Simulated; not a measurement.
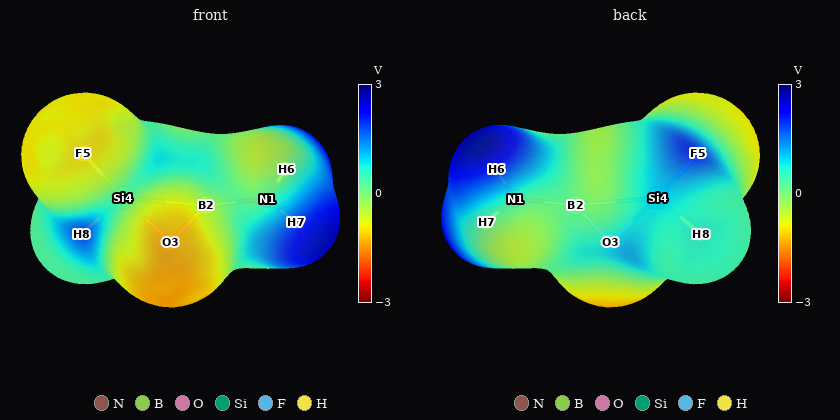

Figure 1: BFH3NOSi. The molecular electrostatic potential painted on the density surface at 0.004 e/bohr³, seen from the front and from behind; the colour scale runs from red (negative) to blue (positive).

The calculation used RKS revPBE/6-31G*.

Input

```
crystal:
  periodic: [false, false, false]
  atoms:
    - { symbol: "N", position_ang: [0.7111, 1.0834, 1.3987] }
    - { symbol: B, position_ang: [0.2349, -0.1326, 0.6475] }
    - { symbol: O, position_ang: [0.5992, -1.3438, -0.0871] }
    - { symbol: Si, position_ang: [-0.5319, -0.761, -1.0445] }
    - { symbol: F, position_ang: [-1.9651, -1.7542, -0.8601] }
    - { symbol: H, position_ang: [-0.2055, 1.6988, 1.5579] }
    - { symbol: H, position_ang: [1.2783, 1.6841, 0.7293] }
    - { symbol: H, position_ang: [-0.0288, -0.5317, -2.3975] }
basis:
  gaussian: { orbitals: "6-31G*" }
hamiltonian:
  xc: revpbe
relax:
  f_tol: 0.015
  max_steps: 40
output:
  orbitals: {}
```

Launched as:

```sh
dft run input.yaml --threads 1 --pin off --max-ram 2048MiB --backend cpu --events-out ev --progress --plain --runs-dir out
```

The fields are those of the relaxed geometry.

**Which sites attract a positive test charge, and which a negative one?**

A positive charge is drawn to the negative regions and a negative charge to the positive ones. The most negative region (about −1.5 V) lies over O3, the most positive (about +2.8 V) over H6. O3 is a likely acceptor of a hydrogen bond.

Cost: the revPBE/6-31G* relaxation behind this (8 atoms in its input) took 53 s (wall time) on one thread (processor not recorded). The program was a development build.
